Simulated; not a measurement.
## CH$_{10}$ClNOSi: molecular dynamics (part 3 of 4)

CH$_{10}$ClNOSi; UKS PBE0/STO-3G. It belongs to a series of runs on one base structure; here: dynamics from the start.

Geometry of the input (Å):
```
Si -0.6538  -1.2830  0.5689
Cl 1.3706  -0.4917  1.7825
H  -0.5161  -2.6225  0.0021
H  -1.0861  -1.5611  1.9608
C  -1.8970  0.0295  -0.0031
H  0.9313  0.4602  -0.9242
O  0.4616  -0.7166  -1.0770
H  1.6563  0.8805  0.7257
N  1.5440  1.5416  -0.4249
H  -2.0515  -0.0259  -1.0740
H  -2.8526  -0.1226  0.4861
H  -1.5614  1.0352  0.2296
H  1.2332  -1.2682  -1.2012
H  2.4523  1.7911  -0.7796
H  0.9689  2.3537  -0.2719
```

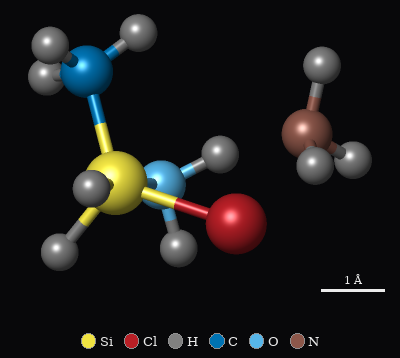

The geometry at step 60 of the log (ball-and-stick view, seen at a tilt).

### Trajectory as extended XYZ, continued
```
15
Properties=species:S:1:pos:R:3:forces:R:3 step=20 time_fs=10.0 energy=-24836.83512 temperature=689.5
Si   -0.5989   -1.2637    0.6153    0.5404   1.5626  -3.0440
Cl    1.3266   -0.5007    1.7472   -0.8408  -0.5412  -0.5325
H    -0.7530   -2.5172   -0.1030    0.5293  -0.0079  -0.0363
H    -1.1389   -1.6517    1.8385   -0.2314  -0.2195   1.7486
C    -1.8958   -0.0135   -0.0226    0.4810  -1.0341   0.4524
H     0.8985    0.3182   -0.9284    0.2913   1.1251   0.3987
O     0.4687   -0.6396   -1.0508   -3.3442  -0.0338   1.2860
H     1.8049    0.9853    0.6623   -1.2656   1.4166  -3.8358
N     1.5380    1.4851   -0.4318    0.7476  -1.6039   4.3739
H    -2.1336   -0.1271   -1.0861    0.1425  -0.0874   0.1652
H    -2.7995   -0.1312    0.5658   -0.4447   0.0014   0.0619
H    -1.5385    0.9853    0.1423    0.1907   0.9389   0.0161
H     1.2221   -1.2356   -1.0844    2.5540  -1.7182  -0.2750
H     2.4575    1.7336   -0.8202    1.0370   0.2244  -0.5795
H     1.1295    2.4157   -0.1742   -0.3871  -0.0230  -0.1996
15
Properties=species:S:1:pos:R:3:forces:R:3 step=25 time_fs=12.5 energy=-24836.65571 temperature=587.1
Si   -0.5806   -1.2519    0.6188   -0.1613   0.5970  -2.0032
Cl    1.3111   -0.5052    1.7346   -0.3253  -0.0821  -0.2894
H    -0.7658   -2.4792   -0.1419    0.4034  -0.1625   0.2455
H    -1.1526   -1.6737    1.9061    0.5287   0.3118  -0.1309
C    -1.8886   -0.0342   -0.0145   -0.6005   0.0585  -0.8736
H     0.9157    0.5064   -0.8900   -0.8247  -2.8512  -0.3888
O     0.4569   -0.6336   -1.0344    1.7380  -0.8640   1.4306
H     1.7921    1.0298    0.6187   -0.8149   0.2208  -2.3722
N     1.5418    1.4633   -0.4276    2.9775   4.2335   3.0485
H    -2.1319   -0.1226   -1.1220    0.2642  -0.4373   1.6636
H    -2.8090   -0.1147    0.5898    0.1626  -0.0358  -0.4551
H    -1.5615    0.9958    0.0713    0.2414   0.5191   0.3597
H     1.3074   -1.2998   -1.0623   -1.9412   2.0679   0.0355
H     2.5257    1.7440   -0.8746   -2.2968  -0.8850   0.8391
H     1.1140    2.4702   -0.1515    0.6490  -2.6908  -1.1092
15
Properties=species:S:1:pos:R:3:forces:R:3 step=30 time_fs=15.0 energy=-24836.73106 temperature=630.4
Si   -0.5627   -1.2387    0.6181   -0.6552  -0.1044  -0.6004
Cl    1.2949   -0.5098    1.7215   -0.1345  -0.0017  -0.2853
H    -0.7541   -2.4507   -0.1668    0.3566  -0.2657   0.4024
H    -1.1376   -1.6788    1.9700    0.7920   0.5521  -1.3717
C    -1.8837   -0.0541   -0.0097   -0.1377   2.3982   0.4260
H     0.8883    0.5387   -0.8723   -0.7739  -3.4414  -0.5884
O     0.4500   -0.6301   -1.0128    1.3649   0.1509   1.2273
H     1.7402    1.0783    0.4660    1.2106  -2.6164   4.7319
N     1.5566    1.4579   -0.4127    0.7013   4.5122  -4.0493
H    -2.1171   -0.1443   -1.0742   -0.1484  -0.7995   0.0396
H    -2.8115   -0.1008    0.5895    0.2787  -0.1516  -0.4133
H    -1.5719    1.0311    0.0212   -0.0976  -1.1335   0.5137
H     1.3025   -1.2623   -1.0397   -1.4682   1.5996   0.0246
H     2.4798    1.7086   -0.8876   -0.8633  -0.5907   0.3732
H     1.1279    2.3883   -0.1875   -0.4252  -0.1080  -0.4302
15
Properties=species:S:1:pos:R:3:forces:R:3 step=35 time_fs=17.5 energy=-24837.10752 temperature=851.9
Si   -0.5461   -1.2257    0.6159   -1.1805  -0.3056  -0.0532
Cl    1.2786   -0.5144    1.7079    0.1933  -0.0467  -0.1405
H    -0.7204   -2.4376   -0.1686    0.4257  -0.2653   0.3676
H    -1.0781   -1.6533    1.9593    0.4294   0.2967  -1.0655
C    -1.8794   -0.0631   -0.0028    0.5005   2.1029   1.1774
H     0.8199    0.3829   -0.8852    0.4894   0.1234   0.1419
O     0.4465   -0.6255   -0.9866   -3.6873   1.5141   0.7443
H     1.7406    1.0038    0.5183    0.3385  -0.1370   0.3606
N     1.5745    1.4677   -0.4093   -1.9842  -3.5078   0.8550
H    -2.1106   -0.2124   -1.0252   -0.3849  -0.8070  -1.4875
H    -2.8011   -0.0962    0.5678   -0.2903  -0.2983   0.2446
H    -1.5853    1.0099    0.0006    0.1029  -0.6162   0.4111
H     1.2366   -1.1485   -1.0172    3.3678  -2.0784  -0.2915
H     2.4037    1.6446   -0.8907    3.4642   0.7346  -1.7469
H     1.1100    2.3126   -0.2464   -1.7844   3.2907   0.4827
15
Properties=species:S:1:pos:R:3:forces:R:3 step=40 time_fs=20.0 energy=-24836.74426 temperature=639.5
Si   -0.5320   -1.2132    0.6134   -1.0137  -0.2787  -1.0457
Cl    1.2626   -0.5191    1.6941    0.7565  -0.0160   0.3154
H    -0.6620   -2.4403   -0.1487    0.3386  -0.2585   0.2850
H    -0.9958   -1.6121    1.8925   -0.4673  -0.3628   0.7390
C    -1.8735   -0.0628    0.0083   -0.6308  -0.8571  -1.0940
H     0.7886    0.2657   -0.8890    2.1969   6.3414   0.7577
O     0.4321   -0.6199   -0.9580   -1.1260  -5.9029  -0.5421
H     1.7664    0.9131    0.6157   -0.3466   2.2751  -3.0155
N     1.5857    1.4679   -0.4054   -0.5395  -1.2290   1.7387
H    -2.1221   -0.3231   -1.0430    0.2159   0.1864   0.6341
H    -2.8048   -0.1087    0.5584   -0.2484  -0.2871   0.4787
H    -1.5909    0.9609    0.0030    0.5322   1.4124   0.0082
H     1.3127   -1.1208   -1.0094   -0.5125  -0.2372  -0.1168
H     2.4768    1.6139   -0.9652   -0.6817   0.4911   0.9155
H     1.0174    2.3809   -0.2863    1.5264  -1.2769  -0.0583
15
Properties=species:S:1:pos:R:3:forces:R:3 step=45 time_fs=22.5 energy=-24836.88104 temperature=718.9
Si   -0.5199   -1.2015    0.6086   -0.4288  -0.6681  -1.8540
Cl    1.2480   -0.5237    1.6808    1.5807   0.6440   0.5733
H    -0.5846   -2.4588   -0.1113    0.0167  -0.2968   0.2671
H    -0.9400   -1.5911    1.8664   -1.0462  -0.6665   1.6924
C    -1.8705   -0.0654    0.0151   -1.3500  -0.8462  -1.2954
H     0.8566    0.4330   -0.8547   -0.3710  -0.6061   0.2037
O     0.4142   -0.6299   -0.9310    3.6499   0.0269  -0.9166
H     1.7750    0.9416    0.5583   -0.1306   1.1009  -0.6154
N     1.5941    1.4623   -0.3951    0.6443   1.2708  -1.5435
H    -2.1233   -0.4236   -1.0326    0.3892   1.0363   1.2365
H    -2.8192   -0.1369    0.5743    0.5326  -0.0124   0.1028
H    -1.5704    0.9782    0.0064   -0.0177   0.3390  -0.2936
H     1.3762   -1.1179   -1.0075   -2.8782   0.7929   0.3147
H     2.5278    1.6122   -0.9974   -2.5590   0.0145   1.9798
H     0.9984    2.3956   -0.3250    1.9680  -2.1292   0.1482
15
Properties=species:S:1:pos:R:3:forces:R:3 step=50 time_fs=25.0 energy=-24836.54540 temperature=519.1
Si   -0.5090   -1.1913    0.6003   -0.8074  -1.8813  -0.0765
Cl    1.2360   -0.5273    1.6685    2.1687   1.1311   0.7855
H    -0.5058   -2.4940   -0.0578   -0.2249  -0.1293   0.2585
H    -0.9412   -1.6047    1.9260   -0.6071  -0.0407  -0.1109
C    -1.8736   -0.0714    0.0162   -0.3613   0.9937   0.7079
H     0.9119    0.5910   -0.8099   -1.5243  -3.6390  -0.5948
O     0.4075   -0.6411   -0.9073    0.6388   3.9282  -0.7159
H     1.7800    1.0254    0.4822    0.5988  -1.5311   4.0420
N     1.6047    1.4614   -0.3913   -0.1978   0.4553  -3.2110
H    -2.1050   -0.4686   -0.9620   -0.1888   0.6414  -0.8505
H    -2.8062   -0.1660    0.5983    0.5103   0.2390   0.0445
H    -1.5513    1.0133   -0.0064   -0.6892  -1.4049  -0.3182
H     1.2953   -1.0812   -0.9897    0.6154  -1.0930   0.1419
H     2.4522    1.6142   -0.9289    1.2073   0.1530  -0.6854
H     1.0793    2.3089   -0.3538   -1.1385   2.1775   0.5828
15
Properties=species:S:1:pos:R:3:forces:R:3 step=55 time_fs=27.5 energy=-24836.69577 temperature=607.0
Si   -0.4999   -1.1852    0.5919   -1.8604  -2.7759   1.8954
Cl    1.2276   -0.5290    1.6575    2.4285   1.1946   1.1567
H    -0.4391   -2.5356    0.0101   -0.2061   0.2863   0.0541
H    -0.9784   -1.6215    1.9821   -0.0371   0.5116  -1.4981
C    -1.8785   -0.0736    0.0202    0.4549   0.1815   0.9456
H     0.8859    0.5498   -0.7941   -0.8125  -2.9137  -0.3127
O     0.4035   -0.6383   -0.8864   -0.6448   4.3507  -0.9329
H     1.8089    1.0464    0.5867   -0.3439   0.0592  -0.4152
N     1.6138    1.4612   -0.3975   -1.6356  -1.5483   1.9686
H    -2.0973   -0.4758   -0.9362   -0.6016   0.2026  -1.6186
H    -2.7668   -0.1822    0.6269   -0.2980   0.2412   0.3522
H    -1.5683    0.9790   -0.0373   -0.3578  -0.2818  -0.1720
H     1.2461   -1.1066   -0.9647    2.0237  -1.6803  -0.1305
H     2.4469    1.6273   -0.8979    2.9057   0.3479  -1.7166
H     1.1085    2.3295   -0.3506   -1.0150   1.8244   0.4241
15
Properties=species:S:1:pos:R:3:forces:R:3 step=60 time_fs=30.0 energy=-24836.60643 temperature=555.8
Si   -0.4948   -1.1848    0.5874   -2.7282  -2.7938   3.1786
Cl    1.2234   -0.5288    1.6485    2.1792   0.7442   1.4574
H    -0.3840   -2.5609    0.0800   -0.0558   0.5264  -0.3750
H    -1.0198   -1.6103    1.9562    0.1207   0.5390  -1.3214
C    -1.8819   -0.0759    0.0277   -0.3320  -2.3295  -1.3907
H     0.8146    0.3486   -0.7969    1.0214   1.4903   0.2107
O     0.3989   -0.6214   -0.8694    2.7901  -2.3932  -2.2281
H     1.8232    1.0650    0.6828   -0.4723   1.1268  -3.1131
N     1.6177    1.4564   -0.3981    0.8944   1.8388   1.1634
H    -2.1218   -0.4654   -0.9894   -0.3384   0.6315   0.7241
H    -2.7415   -0.1842    0.6738   -0.4134   0.1850   0.1307
H    -1.6044    0.9347   -0.0788    0.3381   1.7709  -0.0255
H     1.2848   -1.2100   -0.9449   -2.2662   1.4826   0.0079
H     2.5749    1.6556   -0.9446   -2.3413  -0.3741   1.6628
H     1.0875    2.4423   -0.3239    1.6036  -2.4449  -0.0817
15
Properties=species:S:1:pos:R:3:forces:R:3 step=65 time_fs=32.5 energy=-24836.70196 temperature=611.0
Si   -0.4953   -1.1902    0.5894   -2.3889  -1.6463   2.1306
Cl    1.2228   -0.5272    1.6419    1.7940   0.4667   1.4210
H    -0.3328   -2.5577    0.1281    0.0062   0.1921  -0.7032
H    -1.0569   -1.5696    1.8592   -0.2913   0.0020   0.4426
C    -1.8867   -0.0874    0.0292   -0.6995  -0.0242  -1.7432
H     0.8120    0.2537   -0.7870    2.5563   5.3968   0.4306
O     0.4023   -0.6137   -0.8605    0.1133  -5.9168  -2.4856
H     1.8128    1.1420    0.6153    0.2297   0.1842  -0.7489
N     1.6246    1.4584   -0.3939    1.1355   2.1179  -0.8818
H    -2.1677   -0.4219   -1.0098   -0.2687   0.2621   1.2433
H    -2.7371   -0.1747    0.7259    0.1746   0.1946  -0.5641
H    -1.6264    0.9718   -0.1194    0.0361  -0.1948   0.4887
H     1.2164   -1.2434   -0.9269   -0.9995   1.0006  -0.3049
H     2.5908    1.6647   -0.9099   -2.2406  -0.4592   1.5409
H     1.1460    2.4339   -0.3003    0.8429  -1.5759  -0.2659
15
Properties=species:S:1:pos:R:3:forces:R:3 step=70 time_fs=35.0 energy=-24836.43370 temperature=457.6
Si   -0.5008   -1.1991    0.5956   -1.3021  -0.3043  -0.4111
Cl    1.2252   -0.5248    1.6378    1.6275   0.5569   1.5140
H    -0.2822   -2.5441    0.1363   -0.1378  -0.3270  -0.5849
H    -1.1117   -1.5291    1.7891   -0.6547  -0.5549   2.0711
C    -1.8947   -0.0993    0.0228   -0.3425   2.2544  -0.1844
H     0.9284    0.4084   -0.7578   -0.8479  -1.6338  -0.3215
O     0.4065   -0.6223   -0.8603   -1.5854   4.2171  -1.0541
H     1.8179    1.2197    0.5292    0.8622  -2.0400   4.5203
N     1.6350    1.4681   -0.3940   -1.9554  -1.3578  -2.2931
H    -2.2318   -0.3652   -0.9676   -0.5837  -0.5828  -0.4550
H    -2.7256   -0.1540    0.7478    0.1619   0.1092  -0.5721
H    -1.6444    1.0025   -0.1323   -0.0310  -1.5375   0.7493
H     1.1130   -1.2399   -0.9285    3.4895  -2.5815  -0.7382
H     2.5035    1.6507   -0.8024    3.6323   0.2794  -2.0712
H     1.2397    2.3573   -0.2912   -2.3327   3.5029  -0.1691
15
Properties=species:S:1:pos:R:3:forces:R:3 step=75 time_fs=37.5 energy=-24836.81142 temperature=673.2
Si   -0.5094   -1.2090    0.6014   -1.5689  -0.4992  -0.4270
Cl    1.2305   -0.5215    1.6363    1.5437   0.6115   1.7658
H    -0.2407   -2.5468    0.1115   -0.4347  -0.2524  -0.0810
H    -1.1977   -1.5174    1.8260    0.3581  -0.3338   0.7458
C    -1.9046   -0.1013    0.0147   -0.4085   0.8380  -0.0762
H     1.0082    0.4969   -0.7457   -1.7300  -3.0586  -0.6560
O     0.4076   -0.6205   -0.8648    2.6324   1.0352  -1.2171
H     1.8590    1.2003    0.6372   -0.7331  -0.5395  -1.1070
N     1.6398    1.4750   -0.4005    1.1481   1.6020   2.7483
H    -2.3278   -0.3394   -0.9447   -0.2679  -0.6716  -0.7145
H    -2.7076   -0.1274    0.7399   -0.4350  -0.0723   0.2222
H    -1.6613    0.9564   -0.1041    0.5102   0.1377   0.2850
H     1.1563   -1.3369   -0.9672   -0.8031   1.3910  -0.1047
H     2.5798    1.6459   -0.7882    0.7349  -0.1000  -0.8999
H     1.2263    2.4325   -0.2953   -0.5462  -0.0880  -0.4836
15
Properties=species:S:1:pos:R:3:forces:R:3 step=80 time_fs=40.0 energy=-24836.43129 temperature=455.6
Si   -0.5214   -1.2200    0.6066   -2.1624  -0.9705   0.7509
Cl    1.2383   -0.5171    1.6377    1.1463   0.3500   1.6523
H    -0.2244   -2.5625    0.0809   -0.5803   0.2319   0.2516
H    -1.2631   -1.5256    1.9069    1.3245  -0.0343  -0.9409
C    -1.9171   -0.0997    0.0059   -1.6349  -1.3187  -0.8766
H     0.9931    0.4165   -0.7686   -0.8974  -1.4914  -0.2379
O     0.4170   -0.6138   -0.8738    3.1080  -0.9526  -1.4453
H     1.8647    1.1450    0.7057   -1.0588   0.7092  -3.1524
N     1.6484    1.4873   -0.3974    3.3429   2.5713   2.2214
H    -2.4348   -0.3498   -0.9556    0.9124  -0.0074   0.6666
H    -2.7118   -0.1047    0.7420   -0.3250  -0.1875   0.4174
H    -1.6483    0.9198   -0.0596    0.8250   1.6632  -0.3152
H     1.1750   -1.3714   -1.0145   -1.8650   2.5567   0.2179
H     2.7060    1.6389   -0.8298   -3.4978  -0.2500   1.1510
H     1.1762    2.5161   -0.3252    1.3624  -2.8700  -0.3608
15
Properties=species:S:1:pos:R:3:forces:R:3 step=85 time_fs=42.5 energy=-24837.09517 temperature=841.3
Si   -0.5378   -1.2329    0.6132   -1.9074  -0.6475   1.2218
Cl    1.2481   -0.5122    1.6418    0.4454  -0.0470   1.0695
H    -0.2415   -2.5662    0.0635   -0.4797   0.3628   0.2125
H    -1.2544   -1.5373    1.9383    1.2556  -0.0131  -1.2471
C    -1.9370   -0.1026   -0.0064   -1.0767   0.6518   0.5013
H     0.9309    0.2606   -0.8054    1.3862   2.9939   0.3437
O     0.4361   -0.6102   -0.8879   -2.8658  -0.9084  -0.6641
H     1.8123    1.1272    0.6059   -0.2561   0.6544  -0.4957
N     1.6701    1.5093   -0.3855    1.0940  -0.5954  -0.6174
H    -2.4930   -0.3631   -0.9363    1.0313   0.2249   0.2768
H    -2.7320   -0.0923    0.7647    0.4085  -0.1197  -0.1814
H    -1.5936    0.9587   -0.0317   -0.1869  -0.7510  -0.5167
H     1.1064   -1.2791   -1.0546    2.0239  -1.5894  -0.6620
H     2.6514    1.6197   -0.8139   -1.3617   0.2311   0.5786
H     1.1950    2.4520   -0.3744    0.4894  -0.4475   0.1803
15
Properties=species:S:1:pos:R:3:forces:R:3 step=90 time_fs=45.0 energy=-24836.62992 temperature=573.5
Si   -0.5582   -1.2470    0.6221   -0.5888   0.4243  -0.1864
Cl    1.2586   -0.5074    1.6478    0.0347  -0.0993   0.6053
H    -0.2871   -2.5516    0.0579   -0.3244  -0.1562  -0.0182
H    -1.1752   -1.5509    1.9030    0.2476  -0.2385   0.0783
C    -1.9617   -0.1028   -0.0158    0.8973   1.4661   2.3940
H     0.9401    0.2618   -0.8242    1.1800   2.7085   0.3465
O     0.4464   -0.6102   -0.9046   -2.4144  -1.0516  -0.5552
H     1.7440    1.1317    0.5005    0.3589  -1.5537   4.7786
N     1.6951    1.5290   -0.3763   -3.5308  -2.7407  -2.8141
H    -2.4952   -0.3659   -0.9068    0.1287  -0.0912  -1.2068
H    -2.7321   -0.0867    0.7794    0.3279   0.0261  -0.2917
H    -1.5479    0.9628   -0.0340   -0.8449  -1.5786  -0.5556
H     1.1362   -1.2589   -1.1300    1.3670  -1.1995  -0.4147
H     2.5488    1.6137   -0.7806    5.2322   0.5333  -2.2859
H     1.2293    2.3764   -0.4167   -2.0709   3.5509   0.1258
15
Properties=species:S:1:pos:R:3:forces:R:3 step=95 time_fs=47.5 energy=-24837.07966 temperature=835.0
Si   -0.5798   -1.2603    0.6303    0.9047   1.3401  -2.8366
Cl    1.2693   -0.5026    1.6549    0.1035   0.1696   0.5605
H    -0.3526   -2.5463    0.0514   -0.2674  -0.6491  -0.1836
H    -1.0817   -1.5791    1.8762   -0.7714  -0.4698   1.8755
C    -1.9827   -0.0972   -0.0147    1.0826  -1.1632   1.2715
H     1.0136    0.4109   -0.8241   -0.6702  -1.1455  -0.0589
O     0.4487   -0.6137   -0.9237    2.5871  -0.3083  -1.1953
H     1.6954    1.0774    0.6071    0.5835   0.7703  -0.4595
N     1.7090    1.5387   -0.3773   -0.5249  -0.5867  -0.9101
H    -2.4836   -0.3720   -0.9365    0.2081  -0.0578  -0.4134
H    -2.7170   -0.0796    0.7800   -0.5438   0.1794   0.2031
H    -1.5456    0.8882   -0.0688   -0.0926   0.7053  -0.4381
H     1.2368   -1.3016   -1.2234   -2.3458   2.0297   1.2220
H     2.6667    1.6341   -0.8386   -0.9753   0.0475   1.0220
H     1.1763    2.4565   -0.4487    0.7216  -0.8616   0.3408
```

Run time: the PBE0/STO-3G dynamics run behind this (15 atoms in its input) took 13 min (wall time) on one thread of Arm Neoverse V1. The command was `dft run input.yaml --threads 1 --pin off --max-ram 2048MiB --backend cpu --events-out ev --progress --plain --runs-dir out`. The host was shared, so the time is rough. The program was a development build.
